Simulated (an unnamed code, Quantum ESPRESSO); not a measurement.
# Evanescent states of BeS, zinc blende type, lattice constant set to 4.653 Å, part 4 of 4

Wanted: the complex band structure of BeS, zinc blende type, lattice constant set to 4.653 Å, as for a tunnel barrier.

Quantum ESPRESSO 7.5; plane-wave DFT, LDA, GBRV ultrasoft pseudopotentials; cross-check by the unnamed code with PAW datasets.

So far. Step 2 (Self-consistent run): The run needed 8 iterations to bring the estimated error under 1e-09 Ry.

The structure was built from a prototype and need not be the compound's stable phase.

## 6. The same in the unnamed code

A second code with its own PAW datasets, on the same atoms.

Level of this step: plane-wave DFT, LDA, unnamed-code PAW (unnamed code).

Contents of input.yaml:

```yaml
crystal:
  lattice:
    - [3.2901678529, 0.0, 0.0]
    - [0.0, 3.2901678529, 0.0]
    - [0.0, 0.0, 4.653]
  atoms:
    - { symbol: Be, position: [0.0, 0.0, 0.0] }
    - { symbol: S, position: [0.5, 0.0, 0.25] }
    - { symbol: Be, position: [0.5, 0.5, 0.5] }
    - { symbol: S, position: [0.0, 0.5, 0.75] }
kpoints:
  mp_grid: { grid: [8, 8, 6] }
hamiltonian:
  xc: lda
scf:
  occupations: { method: fixed }
  convergence: { dr2_threshold: 1.0e-09 }
output:
  transmission:
    leads: [[0, 0]]
    kpoints: [[0, 0], [0.5, 0], [0.5, 0.5], [0.25, 0]]
    e_range: [-1.92, 7.44]
    de: 0.24
```

On the command line:

```console
dft run input.yaml --threads 2 --pin off --max-ram 4096MiB --backend cpu --events-out ev --progress --plain --runs-dir out
```

Numbers of over 12 decimals in the logs are rounded to 6 here.

Log:

```text
Engine: dft, x86_64-unknown-linux-gnu
Pseudopotentials: kind: paw
Pseudopotential: Be, paw, valence charge 2, recommended cutoff 420 eV (normal), Be.paw
Pseudopotential: S, paw, valence charge 6, recommended cutoff 420 eV (normal), S.paw
Functional definition: SPW92
  exchange = slater_x
  correlation = pw_c
Crystal: 4 atoms, lattice volume = 50.370 Å³
Basis set: ecut = 420 eV, 999 PW (Γ)
Bands: 12, of which v1, the nominal top of the filled ones, is band 8 counted from 1 (7 counted from 0)
Symmetry: 16 space group operations
Space group: F-43m (ITA 216), of the structure as read, at distance tolerance 3.7e-5 Å
k-points: 60 of 384 (time reversal used)
Non-local potential: Be, projectors of the file, l = 0: 2, l = 1: 2, l = 2: 1
Non-local potential: S, projectors of the file, l = 0: 2, l = 1: 2, l = 2: 2
PAW form: soft (Blöchl's): semilocal exchange-correlation on the pseudo side does not see the compensation charge
PAW frozen core: Be, regenerated for the run's functional, and the local potential with it (the file was generated under x = pbe(κ = 0.804, μ = 0.219515), c = pbe(β = 0.066725))
PAW frozen core: S, regenerated for the run's functional, and the local potential with it (the file was generated under x = pbe(κ = 0.804, μ = 0.219515), c = pbe(β = 0.066725))
PAW one-centre angular grid: Be, 110 points (default); XC on 64 Gauss nodes
PAW one-centre angular grid: S, 110 points (default); XC on 64 Gauss nodes
Initial density: superposition of atomic densities (neutral atoms: chi_scale 0, normalization atom), corrected by the library's trained network
Initial wavefunctions: pseudopotential atomic-orbital guess
Functional: x = slater, c = lda
SCF iter   1: F=—  HF=-1919.886775 eV  |F-HF|=—  |Δ(HF+E_count)|=         —  Δρ=5.10e-3  dr2=7.89e-3  ethr=1.77e-3  ⟨swp⟩=4.5  Hψ=4299  notcnv=0  defer=70
preconditioner: auto → none  [insulator: Δε(μ)=2.576 eV  Ē_g=11.617 eV  n_scr=6 (ndim 8)  ℏωp=20.9 eV  f_vac=0.000  ε∞_Penn≈4.2]
SCF iter   2: F=—  HF=-1919.884854 eV  |F-HF|=—  |Δ(HF+E_count)|=   1.92e-3  Δρ=2.35e-3  dr2=1.54e-3  ethr=4.93e-5  ⟨swp⟩=1.6  Hψ=1344  notcnv=0  defer=96
SCF iter   3: F=—  HF=-1919.884488 eV  |F-HF|=—  |Δ(HF+E_count)|=   3.67e-4  Δρ=5.13e-4  dr2=1.40e-4  ethr=9.64e-6  ⟨swp⟩=3.0  Hψ=1307  notcnv=0  defer=120
SCF iter   4: F=—  HF=-1919.884434 eV  |F-HF|=—  |Δ(HF+E_count)|=   5.37e-5  Δρ=9.81e-5  dr2=3.11e-6  ethr=8.74e-7  ⟨swp⟩=2.2  Hψ=1158  notcnv=0  defer=21
SCF iter   5: F=—  HF=-1919.884435 eV  |F-HF|=—  |Δ(HF+E_count)|=   1.22e-6  Δρ=1.10e-5  dr2=2.27e-8  ethr=1.95e-8  ⟨swp⟩=2.4  Hψ=1205  notcnv=0
SCF iter   6: F=—  HF=-1919.884435 eV  |F-HF|=—  |Δ(HF+E_count)|=   4.92e-7  Δρ=8.86e-7  dr2=2.09e-10  ethr=6.25e-12  ⟨swp⟩=3.2  Hψ=2311  notcnv=0
SCF iter   7: F=-1919.884435 eV  HF=-1919.884435 eV  |F-HF|=2.14e-11  |Δ(HF+E_count)|=  5.89e-11  Δρ=2.47e-7  dr2=3.23e-11  ethr=1.31e-12  ⟨swp⟩=1.1  Hψ=2196  notcnv=0
SCF 1 converged in 7 iterations: F = -1919.884435 eV  dr2 = 3.23e-11
  greatest PAW one-centre occupation: 0.843 electrons in one spin orbital (limit 2), on the S atom at site 3 (counted from 0), in its partial waves of l = 0
transmission: 6 of 24 steps passed
transmission: 12 of 24 steps passed
transmission: 18 of 24 steps passed
transmission: 24 of 24 steps passed
SCF converged after 7 iterations
Free energy (F): -1919.884435 eV
Harris-Foulkes:  -1919.884435 eV  (|F-HF|=2.14e-11)
Internal energy: -1919.884435 eV  (E = F + TS)
E sigma→0 (E₀):  -1919.884435 eV
Fermi energy:    6.688693 eV
--- Per-component energies (eV) ---
  E_band       = 16.862334
  E_kinetic    = 265.755790
  E_local      = -206.258322  (includes V_loc(G=0)·N_el)
  E_nonlocal   = 69.118722
  E_hartree    = 62.652868
  E_xc         = -235.858998
  E_vxc        = -222.417207  (∫ρ·V_xc dr)
  E_paw        = -1248.548251  (= ΣΔE_a)
  E_vpaw       = -14.642407  (= ΣTr[D̂ρ^β])
  E_aug_tail   = 0.000001  (compensation charges beyond the density's cutoff)
  E_ewald      = -627.113214
  E_core_change = 0.366969  (= ΣΔE_core)
  E_smearing   = -0.000000  (= −TS)
  E_closure    = -0.000000  (closes the sum)
  Σ components = -1919.884435   (vs F -1919.884435, Δ=0.00e0)
--- Band table (eV; the first three rows and the last of 60) ---
  k-point 0: bands = [... 4 lower, 3.5539, 6.6887, 6.6887, 6.6887, 9.2868, 11.3282, 12.1174, 12.1174]
  k-point 1: bands = [... 4 lower, 3.6915, 6.1877, 6.3218, 6.3218, 9.5283, 11.4849, 11.8747, 12.6610]
  k-point 2: bands = [... 4 lower, 4.0958, 5.0404, 5.5388, 5.5388, 10.1459, 11.4143, 12.0412, 13.9667]
  k-point 59: bands = [... 4 lower, 2.0561, 2.0561, 2.6340, 2.6340, 13.0878, 13.0878, 14.5045, 14.5045]
--- Transmission ---
  basis      : 97 plane waves across, 6 finite elements along
  points     : 4, as listed
  energies   : 40 from -1.920000 to 7.440000 eV about the Fermi level, 0.240000 eV apart; the leads are filled to 1.299070 eV, and channels, transmission and decay are at 1.200000 eV
  crystal 0  : S2Be2, at the sites [0, 0], period 4.6530 Å: whole cells are its period
    offset         : up to 0.0000 Å between an atom of the period and one for which it stands
    channels       : 0.000000e0 a spin
    conductance    : none, the energies end too early or step too widely for 300 K: set another output.transmission.e_range or a lower de, or, where they end at an eighth of basis.ecutwfc, a higher one
    slowest decay  : 0.2848 /Å at (0.5000, 0.5000)
```

It took 6 s on 2 threads of Intel Xeon Platinum 8375C at 2.90GHz (Ice Lake), shared host; peak memory 0.41 GiB.

Numbers from this step:

* free energy: -1919.8844 eV
* symmetry operations: 16
* slowest decay at the grid energy nearest mid-gap: 0.2848 Å⁻¹
* peak of the smallest κ at the zone centre: 0.3467 Å⁻¹
* peak of the smallest κ at (1/2, 0): 0.4017 Å⁻¹
* peak of the smallest κ at (1/4, 0): 0.3947 Å⁻¹
* valence top, on the run's zero: 6.689 eV

K across = (0, 0) in the cell's reciprocal vectors; values within 0.0025 1/Å of each other count once, columns are sorted by size at each energy, a dash where no further value was kept. Table of Im kz of the slowest decaying states by energy, zero at the highest filled level of the SCF mesh:

| energy (eV) | decay 1 (Å⁻¹) | decay 2 (Å⁻¹) | decay 3 (Å⁻¹) |
| --- | --- | --- | --- |
| -1.92 | 0.891 | - | - |
| -1.20 | 0.815 | - | - |
| -0.48 | 0.735 | - | - |
| 0.00 | 0.00331 | 0.677 | - |
| 0.24 | 0.146 | 0.166 | 0.647 |
| 0.96 | 0.272 | 0.297 | 0.545 |
| 1.68 | 0.333 | 0.350 | 0.415 |
| 2.40 | 0.198 | 0.366 | 1.08 |
| 3.12 | 0.356 | 0.382 | 0.854 |
| 3.84 | 0.322 | 0.383 | 0.579 |
| 4.56 | 0.165 | 0.255 | 0.376 |
| 5.28 | 0.112 | 0.388 | 1.47 |
| 6.00 | 0.179 | 0.493 | 1.41 |
| 6.72 | 0.0474 | 0.589 | 1.34 |
| 7.44 | 0.643 | 1.26 | 1.29 |

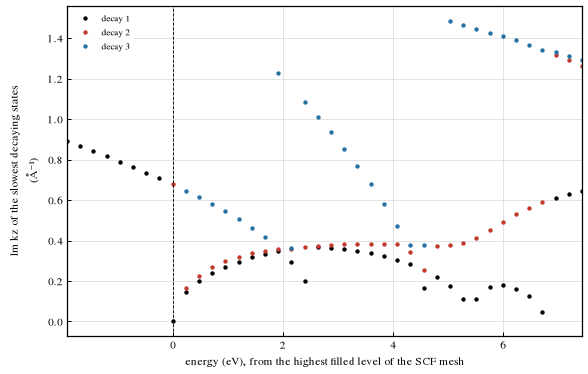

Im kz of the slowest decaying states, plotted against energy.

K across = (0, 0) in the cell's reciprocal vectors. Table of Re kz of states that move upwards by energy, zero at the highest filled level of the SCF mesh:

| energy (eV) | channel 1 (Å⁻¹) | channel 2 (Å⁻¹) | channel 3 (Å⁻¹) | channel 4 (Å⁻¹) |
| --- | --- | --- | --- | --- |
| -0.96 | -0.399 | -0.399 | -0.324 | - |
| 0.00 | - | - | - | - |
| 0.96 | - | - | - | - |
| 1.92 | - | - | - | - |
| 2.88 | 0.244 | - | - | - |
| 4.08 | 0.652 | - | - | - |
| 5.04 | -0.303 | 0.349 | - | - |
| 6.00 | 0.231 | 0.231 | 0.592 | - |
| 6.96 | -0.604 | 0.119 | 0.402 | 0.402 |

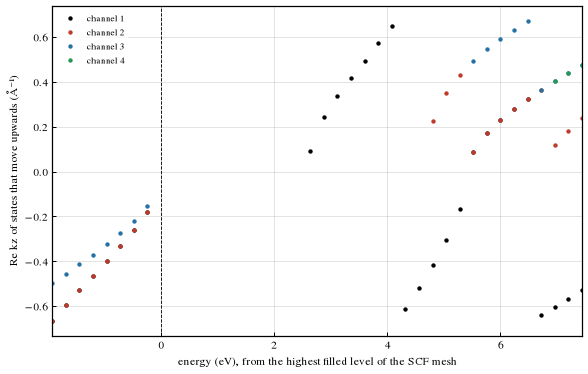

Re kz of states that move upwards against energy.

K across = (1/2, 0) in the cell's reciprocal vectors; values within 0.0025 1/Å of each other count once, columns are sorted by size at each energy, a dash where no further value was kept. The Im kz of the slowest decaying states by energy, zero at the highest filled level of the SCF mesh:

| energy (eV) | decay 1 (Å⁻¹) | decay 2 (Å⁻¹) | decay 3 (Å⁻¹) |
| --- | --- | --- | --- |
| -0.96 | 0.156 | 0.502 | - |
| 0.00 | 0.304 | 0.716 | 1.39 |
| 0.96 | 0.369 | 0.747 | 1.27 |
| 1.92 | 0.398 | 0.728 | 1.14 |
| 2.88 | 0.399 | 0.677 | 0.994 |
| 4.08 | 0.356 | 0.575 | 0.775 |
| 5.04 | 0.269 | 0.452 | 0.525 |
| 6.00 | 0.113 | 0.240 | - |
| 6.96 | 0.383 | - | - |

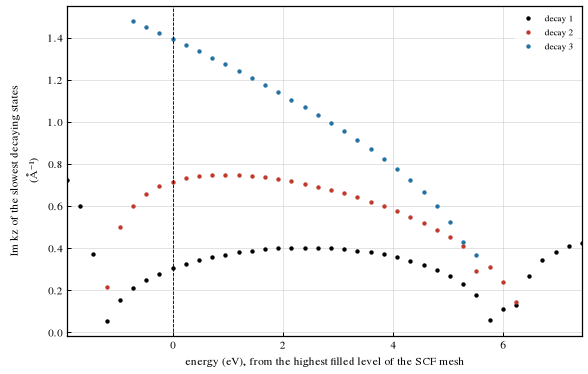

Im kz of the slowest decaying states, plotted against energy.

K across = (1/2, 1/2) in the cell's reciprocal vectors; values within 0.0025 1/Å of each other count once, columns are sorted by size at each energy, a dash where no further value was kept. Table of Im kz of the slowest decaying states by energy, zero at the highest filled level of the SCF mesh:

| energy (eV) | decay 1 (Å⁻¹) | decay 2 (Å⁻¹) |
| --- | --- | --- |
| -1.92 | 0.332 | 0.389 |
| -1.20 | 0.360 | 0.445 |
| -0.48 | 0.361 | 0.472 |
| 0.00 | 0.351 | 0.478 |
| 0.24 | 0.342 | 0.478 |
| 0.96 | 0.303 | 0.468 |
| 1.68 | 0.238 | 0.444 |
| 2.40 | 0.116 | 0.405 |
| 3.12 | 0.347 | - |
| 3.84 | 0.261 | - |
| 4.56 | 0.0849 | - |
| 5.28 | - | - |
| 6.00 | - | - |
| 6.72 | 0.0716 | - |
| 7.44 | 0.101 | - |

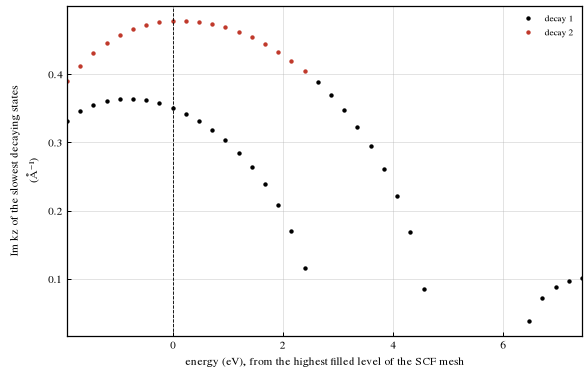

Im kz of the slowest decaying states against energy.

K across = (1/4, 0) in the cell's reciprocal vectors; values within 0.0025 1/Å of each other count once, columns are sorted by size at each energy, a dash where no further value was kept. The Im kz of the slowest decaying states by energy, zero at the highest filled level of the SCF mesh:

| energy (eV) | decay 1 (Å⁻¹) | decay 2 (Å⁻¹) | decay 3 (Å⁻¹) |
| --- | --- | --- | --- |
| -1.92 | 0.105 | 1.23 | - |
| -1.44 | 0.0332 | 1.17 | 1.48 |
| -0.72 | 1.09 | 1.41 | - |
| -0.24 | 0.0854 | 0.211 | 1.03 |
| 0.00 | 0.238 | 0.252 | 0.996 |
| 0.24 | 0.284 | 0.317 | 0.964 |
| 0.72 | 0.331 | 0.417 | 0.899 |
| 1.44 | 0.373 | 0.505 | 0.793 |
| 1.92 | 0.388 | 0.542 | 0.716 |
| 2.40 | 0.394 | 0.569 | 0.630 |
| 3.12 | 0.389 | 0.473 | 0.592 |
| 3.60 | 0.325 | 0.376 | 0.599 |
| 4.08 | 0.353 | 0.598 | 0.780 |
| 4.80 | 0.294 | 0.563 | 0.659 |
| 5.28 | 0.225 | 0.466 | 0.620 |
| 5.76 | 0.293 | 0.600 | 0.982 |
| 6.24 | 0.0905 | 0.144 | 0.582 |
| 6.96 | 0.223 | 0.367 | 0.509 |
| 7.44 | 0.171 | 0.223 | 0.525 |

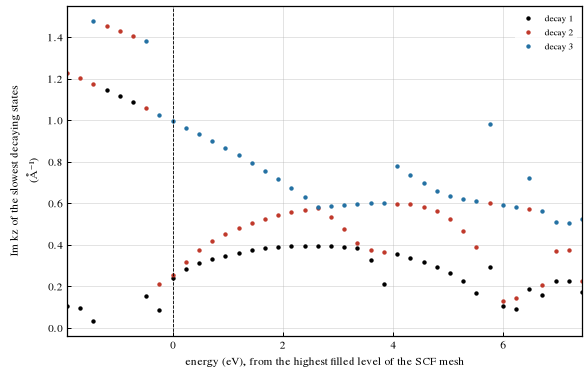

Im kz of the slowest decaying states, plotted against energy.

## 7. By hand

T falls as exp(−2κd). With κ = 0.276 1/Å, 10 Å of barrier pass exp(−2 × 0.276 × 10) = 0.0040 of that channel, interfaces aside.

## 8. What came out

```json
{
 "gap on the SCF mesh": "2.60 eV",
 "smallest κ at mid-gap among the four k points, at (1/2, 1/2)": "0.276 Å⁻¹",
 "peak of the smallest κ in the stop band at the zone centre": "0.347 Å⁻¹",
 "peak of the smallest κ in the stop band at (1/2, 0)": "0.402 Å⁻¹",
 "peak of the smallest κ in the stop band at (1/4, 0)": "0.395 Å⁻¹",
 "energy of the peak at the zone centre, over the highest filled level": "1.92 eV",
 "peak at the zone centre by the unnamed code": "0.347 Å⁻¹"
}
```

With a gap of 2.60 eV on the mesh, the smallest κ at mid-gap among the four k points, at (1/2, 1/2) is 0.276 Å⁻¹ (LDA, GBRV ultrasoft). For a barrier with the Fermi level at mid-gap the slowest state found, at (1/2, 1/2), loses a factor of ten in probability every 4.2 Å or so. Stop bands away from the zone centre are mostly wider than the gap, so their peaks can lie above the conduction bottom. The X valleys along [100] and [010] project onto (1/2, 1/2) in this cell. At the zone centre pwcond's peak is 0.347 and the unnamed code's 0.347 1/Å, 0 % apart. The cell is the a/√2 one, turned by 45°, with two primitive cells, so X along [001] folds onto kz = 0. A semilocal gap is too small, often by a third to a half and by more in narrow-gap crystals, so real barriers decay faster.

[Logs are printed without paths, hosts, clocks, repeated set-up lines and the standing remarks that a program may print on its own settings, such as how far it seeks lower states.]

[Hosts, paths, dates, database ids (printed as entryN), source tags and the programs' standing remarks are cut or masked in the printed files.]

[Maps of the electrostatic potential energy from the unnamed code leave out the sawtooth potential of an applied field or a dipole correction, so their vacuum need not be flat; planar profiles and work functions include it.]
